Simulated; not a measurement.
**Run report: C2H6AlF (charge +1), geometry relaxation**

System: C2H6AlF, charge +1, multiplicity 2.
Method: HF/3-21G, UHF.

The geometry was optimised with HF/3-21G. Figures and captions count atoms from 1; the log counts them from 0 in places.

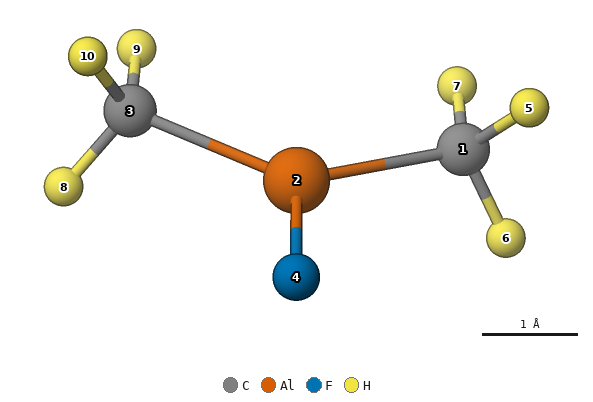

Figure 1. The structure as given in the input (ball-and-stick view, seen at a tilt; atoms are numbered from 1 in the order of the input). Sticks mark near contacts. Bond lengths as drawn: Al–C 1.97 Å, Al–F 1.66 Å and C–H 1.09 Å.

Key numbers

- outcome: converged
- total energy: −418.072927 hartree
- basis functions: 52
- largest force: 0.008 eV/Å
- ⟨S²⟩: 0.764
- SCF solution under orbital rotations: stable
- hardware: 1 thread of Arm Neoverse V2, 24 GiB of memory available, shared host
- wall time: 13 s
- peak memory: 0.11 GiB

Input
```yaml
crystal:
  periodic: [false, false, false]
  atoms:
    - {symbol: C, position_ang: [-0.578411, 1.449499, -0.859442]}
    - {symbol: Al, position_ang: [-0.384305, -0.418593, -0.255244]}
    - {symbol: C, position_ang: [0.899203, -1.139146, 1.058508]}
    - {symbol: F, position_ang: [-1.429458, -1.520014, -0.936624]}
    - {symbol: H, position_ang: [-0.428376, 1.527442, -1.935033]}
    - {symbol: H, position_ang: [-1.581764, 1.820907, -0.657557]}
    - {symbol: H, position_ang: [0.127741, 2.118563, -0.375749]}
    - {symbol: H, position_ang: [0.379650, -1.614823, 1.888708]}
    - {symbol: H, position_ang: [1.549516, -0.371640, 1.468751]}
    - {symbol: H, position_ang: [1.529405, -1.903597, 0.606881]}
basis:
  gaussian:
    orbitals: 3-21G.json
total_charge: 1
magnetization:
  spin_polarized: true
  initial_magnetization: 1
hamiltonian:
  xc: hf
relax: {}
```

Run as:
```bash
dft run job.yaml --threads 1 --pin off --max-ram 3480MiB --events-out events.jsonl --progress --plain --runs-dir runs
```

Output
```
The last accepted step is kept in runs//last_step.txt (removed where the run ends without a failure and the disk answers)
Functional definition: HF
  name "HF"
  exchange = exact_x
  correlation = 0
655 factors; integrals over basis functions are off by at most 5.5e-4 eV
mean field evaluation 1: about -11371.0587 eV, gradient 3.5e1 eV
mean field evaluation 2: about -11371.0550 eV, gradient 3.5e1 eV
mean field evaluation 4: about -11375.4101 eV, gradient 2.2e0 eV
mean field evaluation 8: about -11375.4849 eV, gradient 5.7e-4 eV
mean field evaluation 16: about -11375.2623 eV, gradient 1.2e0 eV
mean field evaluation 32: about -11375.2640 eV, gradient 1.2e0 eV
mean field evaluation 64: about -11375.4877 eV, gradient 1.4e-1 eV
mean field -11375.48480785 eV, -418.0413561079 hartree, gradient 1.8e-5 eV, S^2 0.819838; 1 other end points of the search recorded, 0 dependent functions left out
the calculation of the forces begins
reference -11375.48480785 eV, -418.0413561079 hartree; 20, 19 occupied and 32, 33 virtual orbitals, 655 factors
relax step   1: F+E_penalty+E_count = -11375.48480785 eV  Δ(F+E_penalty+E_count) = +0.000e0 eV  max|allowed force component| = 3.571e0 eV/Å  Δτ_max = 0.0000 Å  (101 SCF iters, accepted)
these checks for a lower state are left out or cut short: starts, cluster_reference, orbital_swaps, neighbouring_geometries, increment
655 factors; integrals over basis functions are off by at most 5.7e-4 eV
mean field -11376.03981155 eV, -418.0617521177 hartree, gradient 2.6e-5 eV, S^2 0.830793; 0 other end points of the search recorded, 0 dependent functions left out
[... from here on the field's lines of each further geometry are left out, up to the last ...]
relax step   2: F+E_penalty+E_count = -11376.03981155 eV  Δ(F+E_penalty+E_count) = -5.550e-1 eV  max|allowed force component| = 1.025e0 eV/Å  Δτ_max = 0.1285 Å  (32 SCF iters, accepted)
relax step   3: F+E_penalty+E_count = -11376.12908389 eV  Δ(F+E_penalty+E_count) = -8.927e-2 eV  max|allowed force component| = 2.551e-1 eV/Å  Δτ_max = 0.0999 Å  (34 SCF iters, accepted)
relax step   4: F+E_penalty+E_count = -11376.14194498 eV  Δ(F+E_penalty+E_count) = -1.286e-2 eV  max|allowed force component| = 1.148e-1 eV/Å  Δτ_max = 0.0975 Å  (33 SCF iters, accepted)
relax step   5: F+E_penalty+E_count = -11376.14324021 eV  Δ(F+E_penalty+E_count) = -1.295e-3 eV  max|allowed force component| = 3.664e-2 eV/Å  Δτ_max = 0.0126 Å  (29 SCF iters, accepted)
relax step   6: F+E_penalty+E_count = -11376.14336799 eV  Δ(F+E_penalty+E_count) = -1.278e-4 eV  max|allowed force component| = 9.854e-3 eV/Å  Δτ_max = 0.0076 Å  (29 SCF iters, accepted)
relax step   7: F+E_penalty+E_count = -11376.14992977 eV  Δ(F+E_penalty+E_count) = -6.562e-3 eV  max|allowed force component| = 2.707e-1 eV/Å  Δτ_max = 0.0272 Å  (38 SCF iters, accepted)
relax step   8: F+E_penalty+E_count = -11376.22006366 eV  Δ(F+E_penalty+E_count) = -7.013e-2 eV  max|allowed force component| = 5.180e-1 eV/Å  Δτ_max = 0.0703 Å  (35 SCF iters, accepted)
relax step   9: F+E_penalty+E_count = -11376.28923383 eV  Δ(F+E_penalty+E_count) = -6.917e-2 eV  max|allowed force component| = 6.071e-1 eV/Å  Δτ_max = 0.1837 Å  (36 SCF iters, accepted)
relax step  10: F+E_penalty+E_count = -11376.32800570 eV  Δ(F+E_penalty+E_count) = -3.877e-2 eV  max|allowed force component| = 7.068e-1 eV/Å  Δτ_max = 0.1498 Å  (35 SCF iters, accepted)
relax step  11: F+E_penalty+E_count = -11376.34181270 eV  Δ(F+E_penalty+E_count) = -1.381e-2 eV  max|allowed force component| = 2.494e-1 eV/Å  Δτ_max = 0.0600 Å  (29 SCF iters, accepted)
relax step  12: F+E_penalty+E_count = -11376.34349104 eV  Δ(F+E_penalty+E_count) = -1.678e-3 eV  max|allowed force component| = 5.560e-2 eV/Å  Δτ_max = 0.0372 Å  (30 SCF iters, accepted)
relax step  13: F+E_penalty+E_count = -11376.34369257 eV  Δ(F+E_penalty+E_count) = -2.015e-4 eV  max|allowed force component| = 3.728e-2 eV/Å  Δτ_max = 0.0129 Å  (29 SCF iters, accepted)
the calculation of the forces begins
reference -11376.34389354 eV, -418.0729269248 hartree; 20, 19 occupied and 32, 33 virtual orbitals, 655 factors
relax step  14: F+E_penalty+E_count = -11376.34389354 eV  Δ(F+E_penalty+E_count) = -2.010e-4 eV  max|allowed force component| = 6.360e-3 eV/Å  Δτ_max = 0.0058 Å  (31 SCF iters, accepted)
```

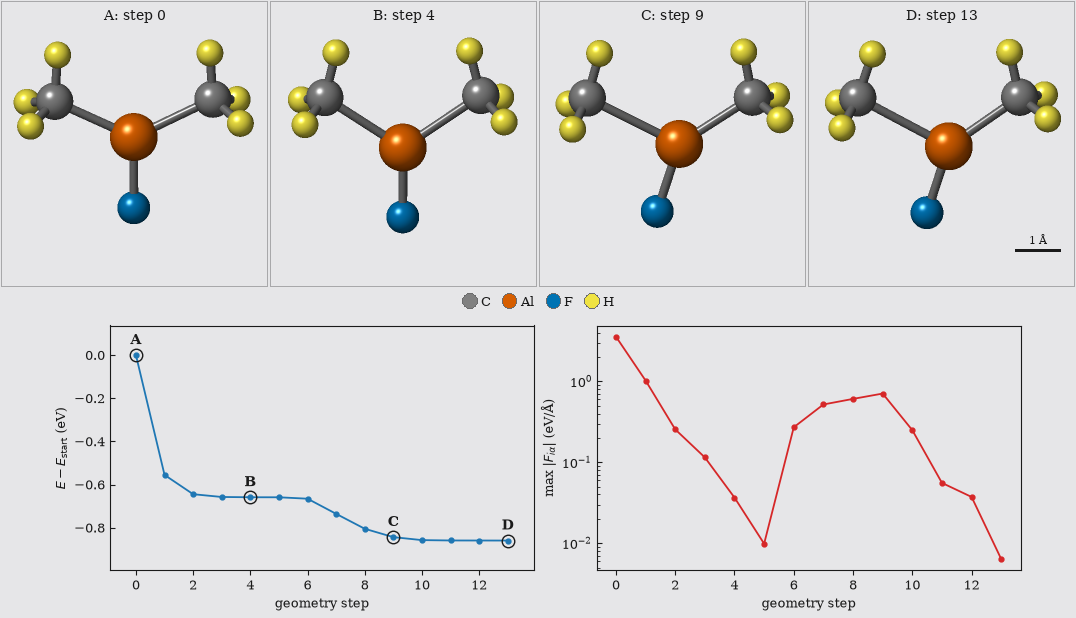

Figure 2. Frames of the relaxation (ball-and-stick view, seen at a tilt) above the curves, on which the letters mark them (the first geometry is step 0 here and step 1 in the log).

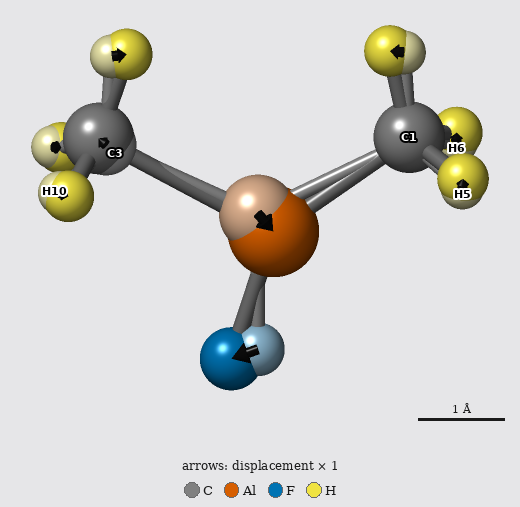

Figure 3. Start (faint) and end (solid) with the displacements as black arrows, at true length (ball-and-stick view, seen at a tilt). The two geometries are laid on each other by the best rigid fit. The largest move after the best rigid fit is that of F4, 0.33 Å. Largest moves by element: F 0.33 Å, Al 0.28 Å, H 0.18 Å, C 0.12 Å. Among the contacts that change: Al2–C3 1.973 → 2.351 Å, Al2–F4 1.664 → 1.630 Å, C1–Al2 1.973 → 1.950 Å. Among the angles that change: C1–Al2–F4 116.1° → 143.0°, C3–Al2–F4 116.1° → 102.3°, Al2–C3–H8 110.9° → 97.4°. After 13 geometry steps the energy has fallen by 0.859 eV. The largest force component goes from 3.6 to 0.0064 eV/Å. (Atoms are counted from 1 in the order of the input.)

```
655 factors; integrals over basis functions are off by at most 5.6e-4 eV
mean field -11376.34389354 eV, -418.0729269248 hartree, gradient 2.9e-5 eV, S^2 0.763560; 1 other end points of the search recorded, 0 dependent functions left out
the calculation of the forces begins
reference -11376.34389354 eV, -418.0729269248 hartree; 20, 19 occupied and 32, 33 virtual orbitals, 655 factors
Total energy: -11376.34389354 eV, -418.0729269248 hartree
Atom 0 at    -0.545902     1.477771    -0.836805 Å, force    -0.001374     0.004628    -0.002208 eV/Å
Atom 1 at    -0.598010    -0.431943    -0.443824 Å, force    -0.004222    -0.006360    -0.002505 eV/Å
Atom 2 at     0.984734    -1.151703     1.137871 Å, force     0.003619     0.002730     0.002613 eV/Å
Atom 3 at    -1.372115    -1.817361    -0.817794 Å, force     0.002457     0.003410     0.001497 eV/Å
Atom 4 at    -0.354965     1.605672    -1.899259 Å, force    -0.000288     0.000393     0.001536 eV/Å
Atom 5 at    -1.520049     1.902682    -0.608476 Å, force     0.001551    -0.000038    -0.000527 eV/Å
Atom 6 at     0.210532     2.012928    -0.277214 Å, force     0.000129     0.000258     0.000098 eV/Å
Atom 7 at     0.288150    -1.555173     1.858626 Å, force     0.000309    -0.000905     0.000894 eV/Å
Atom 8 at     1.490474    -0.233157     1.383378 Å, force    -0.002843    -0.003135    -0.001844 eV/Å
Atom 9 at     1.500352    -1.861118     0.506697 Å, force     0.000662    -0.000981     0.000446 eV/Å
Dipole moment:     0.567521     0.417608     0.411790 e Å
```

Trajectory as extended XYZ (Å, eV, eV/Å), 10 of the 14 frames kept, from step=1 to step=14
```
10
Properties=species:S:1:pos:R:3:forces:R:3 step=1 energy=-11375.48481
C    -0.5784    1.4495   -0.8594    0.2249   3.5711  -0.6235
Al   -0.3843   -0.4186   -0.2552   -2.1167  -2.2302  -1.3793
C     0.8992   -1.1391    1.0585    2.6029  -0.5948   2.4629
F    -1.4295   -1.5200   -0.9366    0.6321   0.6660   0.4119
H    -0.4284    1.5274   -1.9350    0.2237  -0.8982  -0.0576
H    -1.5818    1.8209   -0.6576   -0.2281  -0.7855   0.4427
H     0.1277    2.1186   -0.3757    0.1133  -0.3895   0.1918
H     0.3796   -1.6148    1.8887   -0.8266   0.2638  -0.3345
H     1.5495   -0.3716    1.4688   -0.2500   0.2465  -0.2796
H     1.5294   -1.9036    0.6069   -0.3754   0.1508  -0.8347
10
Properties=species:S:1:pos:R:3:forces:R:3 step=2 energy=-11376.03981
C    -0.5324    1.4913   -0.8280   -0.1744   1.0245  -0.3917
Al   -0.4375   -0.4747   -0.2900   -0.9382  -0.9888  -0.6120
C     0.9405   -1.0891    1.0839    0.6869  -0.4844   0.7263
F    -1.4733   -1.5665   -0.9656    0.3457   0.3644   0.2255
H    -0.3698    1.4158   -1.9135   -0.0202   0.0146   0.4713
H    -1.5779    1.7228   -0.5747    0.4577  -0.1065  -0.0572
H     0.1883    2.1268   -0.3234   -0.1970  -0.2171  -0.1280
H     0.2850   -1.5404    1.8438    0.2596   0.2404  -0.3146
H     1.5704   -0.2939    1.4696   -0.2031  -0.2067  -0.1357
H     1.4899   -1.8435    0.5011   -0.2169   0.3595   0.2160
10
Properties=species:S:1:pos:R:3:forces:R:3 step=4 energy=-11376.14194
C    -0.5190    1.4976   -0.8173    0.0661  -0.0117   0.0631
Al   -0.5315   -0.5740   -0.3515   -0.0181  -0.0188  -0.0120
C     0.9483   -1.0729    1.0872    0.0079   0.0908  -0.0127
F    -1.5566   -1.6546   -1.0202    0.0058   0.0061   0.0038
H    -0.3332    1.4680   -1.8860    0.0051   0.0141   0.0370
H    -1.5347    1.7741   -0.5541    0.0403   0.0050  -0.0013
H     0.2429    2.0070   -0.2472   -0.0917  -0.0253  -0.0768
H     0.3351   -1.5013    1.8733    0.0298   0.0232  -0.0148
H     1.4987   -0.1924    1.3819   -0.0406  -0.1148  -0.0105
H     1.5332   -1.8029    0.5373   -0.0048   0.0315   0.0241
10
Properties=species:S:1:pos:R:3:forces:R:3 step=5 energy=-11376.14324
C    -0.5127    1.4896   -0.8099    0.0007  -0.0366   0.0089
Al   -0.5394   -0.5823   -0.3567    0.0112   0.0124   0.0072
C     0.9442   -1.0626    1.0811   -0.0254   0.0096  -0.0250
F    -1.5642   -1.6626   -1.0252    0.0031   0.0031   0.0020
H    -0.3263    1.4646   -1.8774    0.0066   0.0062  -0.0117
H    -1.5262    1.7703   -0.5472   -0.0093   0.0103   0.0057
H     0.2464    1.9997   -0.2424    0.0014   0.0007   0.0011
H     0.3352   -1.4904    1.8693   -0.0025  -0.0017   0.0146
H     1.4944   -0.1861    1.3765    0.0008   0.0017   0.0003
H     1.5318   -1.7917    0.5351    0.0133  -0.0057  -0.0031
10
Properties=species:S:1:pos:R:3:forces:R:3 step=7 energy=-11376.14993
C    -0.5109    1.4791   -0.8059    0.0077  -0.2707   0.0698
Al   -0.5487   -0.5712   -0.3676   -0.1419   0.2260  -0.1791
C     0.9469   -1.0618    1.0834    0.1503  -0.1083   0.1585
F    -1.5546   -1.6844   -1.0116    0.0511  -0.0336   0.0534
H    -0.3241    1.4747   -1.8738   -0.0035   0.0463  -0.0085
H    -1.5202    1.7794   -0.5479    0.0021   0.0450  -0.0143
H     0.2478    1.9898   -0.2389    0.0084   0.0436  -0.0023
H     0.3265   -1.4866    1.8652   -0.0264   0.0155  -0.0260
H     1.4931   -0.1814    1.3743   -0.0221   0.0206  -0.0245
H     1.5274   -1.7890    0.5260   -0.0256   0.0157  -0.0269
10
Properties=species:S:1:pos:R:3:forces:R:3 step=8 energy=-11376.22006
C    -0.5043    1.4399   -0.7910   -0.0293  -0.5180   0.0952
Al   -0.5808   -0.5230   -0.4074   -0.2953   0.2294  -0.3171
C     0.9715   -1.0773    1.1090    0.2549  -0.2671   0.2871
F    -1.5602   -1.6853   -1.0164    0.2878  -0.0304   0.2645
H    -0.3254    1.4744   -1.8612   -0.0314   0.2387  -0.0207
H    -1.5082    1.7759   -0.5497    0.0309   0.2237  -0.0884
H     0.2428    1.9919   -0.2442   -0.0033   0.0169  -0.0067
H     0.3252   -1.4897    1.8782   -0.0173   0.0465  -0.1343
H     1.4834   -0.1629    1.3616   -0.0739  -0.0140  -0.0631
H     1.5392   -1.7952    0.5244   -0.1231   0.0742  -0.0164
10
Properties=species:S:1:pos:R:3:forces:R:3 step=10 energy=-11376.32801
C    -0.5615    1.5053   -0.8572    0.0484  -0.1046   0.0654
Al   -0.5584   -0.4044   -0.4149   -0.4965  -0.5966  -0.3067
C     0.9964   -1.1774    1.1543   -0.0232  -0.0604  -0.0039
F    -1.3449   -1.8087   -0.7955    0.4094   0.7068   0.2035
H    -0.3807    1.6110   -1.9242    0.0104  -0.0220   0.0258
H    -1.5462    1.9079   -0.6320    0.0199  -0.0244   0.0140
H     0.1859    2.0675   -0.3123   -0.0133   0.0312  -0.0191
H     0.2706   -1.5801    1.8525    0.1215   0.0530  -0.0634
H     1.5351   -0.2859    1.4358   -0.0443  -0.0730  -0.0232
H     1.4870   -1.8867    0.4967   -0.0322   0.0900   0.1075
10
Properties=species:S:1:pos:R:3:forces:R:3 step=11 energy=-11376.34181
C    -0.5488    1.4823   -0.8405   -0.0026  -0.0321   0.0050
Al   -0.5883   -0.4301   -0.4356   -0.1826  -0.1807  -0.1221
C     0.9869   -1.1526    1.1401    0.0332  -0.0276   0.0368
F    -1.3736   -1.8160   -0.8195    0.1562   0.2494   0.0825
H    -0.3600    1.6048   -1.9047   -0.0036  -0.0122   0.0287
H    -1.5260    1.9021   -0.6124    0.0246  -0.0194  -0.0025
H     0.2057    2.0232   -0.2842   -0.0001   0.0090  -0.0020
H     0.2836   -1.5568    1.8556    0.0187   0.0135  -0.0176
H     1.5071   -0.2456    1.4012   -0.0325  -0.0205  -0.0245
H     1.4967   -1.8628    0.5031   -0.0114   0.0208   0.0157
10
Properties=species:S:1:pos:R:3:forces:R:3 step=13 energy=-11376.34369
C    -0.5473    1.4791   -0.8383    0.0018   0.0074  -0.0001
Al   -0.6003   -0.4302   -0.4462    0.0246   0.0103   0.0193
C     0.9842   -1.1531    1.1377    0.0373  -0.0056   0.0346
F    -1.3728   -1.8157   -0.8188   -0.0166  -0.0286  -0.0082
H    -0.3562    1.6077   -1.9005    0.0018   0.0000  -0.0065
H    -1.5209    1.9046   -0.6100   -0.0062   0.0022   0.0021
H     0.2093    2.0136   -0.2785    0.0035   0.0021   0.0027
H     0.2921   -1.5579    1.8617   -0.0231   0.0027  -0.0078
H     1.4916   -0.2359    1.3850   -0.0128   0.0100  -0.0138
H     1.5034   -1.8636    0.5110   -0.0102  -0.0005  -0.0224
10
Properties=species:S:1:pos:R:3:forces:R:3 step=14 energy=-11376.34389
C    -0.5459    1.4778   -0.8368   -0.0014   0.0046  -0.0022
Al   -0.5980   -0.4319   -0.4438   -0.0042  -0.0064  -0.0025
C     0.9847   -1.1517    1.1379    0.0036   0.0027   0.0026
F    -1.3721   -1.8174   -0.8178    0.0025   0.0034   0.0015
H    -0.3550    1.6057   -1.8993   -0.0003   0.0004   0.0015
H    -1.5200    1.9027   -0.6085    0.0016   0.0000  -0.0005
H     0.2105    2.0129   -0.2772    0.0001   0.0003   0.0001
H     0.2882   -1.5552    1.8586    0.0003  -0.0009   0.0009
H     1.4905   -0.2332    1.3834   -0.0028  -0.0031  -0.0018
H     1.5004   -1.8611    0.5067    0.0007  -0.0010   0.0004
```

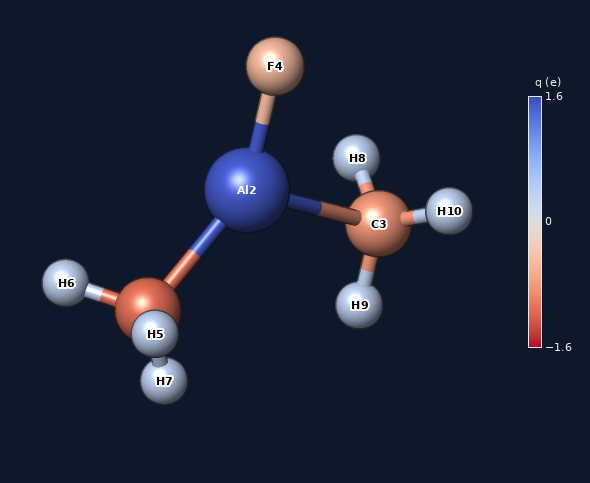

Figure 4. Mulliken charges, as the colour of each atom (ball-and-stick view, seen at a tilt; atoms are numbered from 1 in the order of the input; Mulliken charges depend strongly on the basis). By element: C −1.09 to −0.80, Al +1.49, F −0.49 and H +0.30 to +0.32 e.
